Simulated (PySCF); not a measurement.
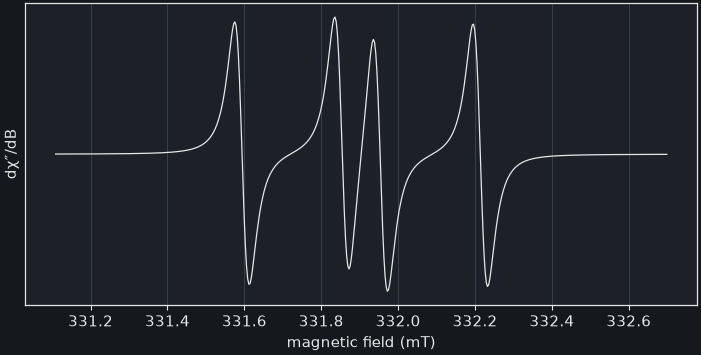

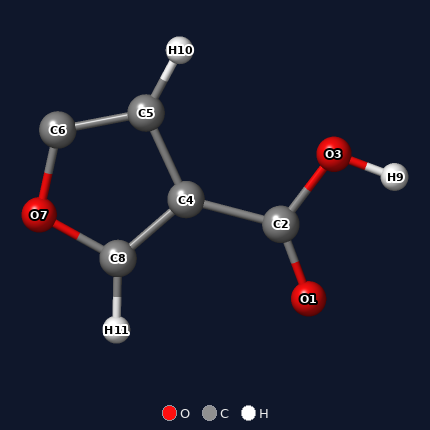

First-order isotropic EPR spectrum (fast tumbling, first derivative) of C₅H₃O₃, SMILES O=C(O)c1c[c]oc1, doublet at 9.30 GHz, Lorentzian lines of 0.06 mT full width at half height, from computed g and hyperfine couplings (B3LYP/pcH-1 (IGLO-III on C and IGLO-III on O) with PySCF, at a PBE0-D3(BJ)/def2-SVP geometry (no frequency check), gas phase); values of one conformer, averaged over methyl-type rotors alone; other conformers aren't averaged in; no vibrational averaging; dilute isotopes left out. The SMILES is one Lewis form and needn't show where the spin sits.

### Which couplings does the calculation give? The spectrum shows the sizes of those above the line width, not their signs.

```
nuclei  isotope  a (mT)  a (MHz)
   H11       ¹H    0.36     10.0
   H10       ¹H    0.26      7.1
```

### What is the g value, and how wide is the spectrum?

g_iso = 2.0020, which centres the spectrum at 331.9 mT; it spans 0.6 mT.

The PySCF run behind this (11 atoms in its input) took 45 s (wall time) on one thread (processor not recorded).
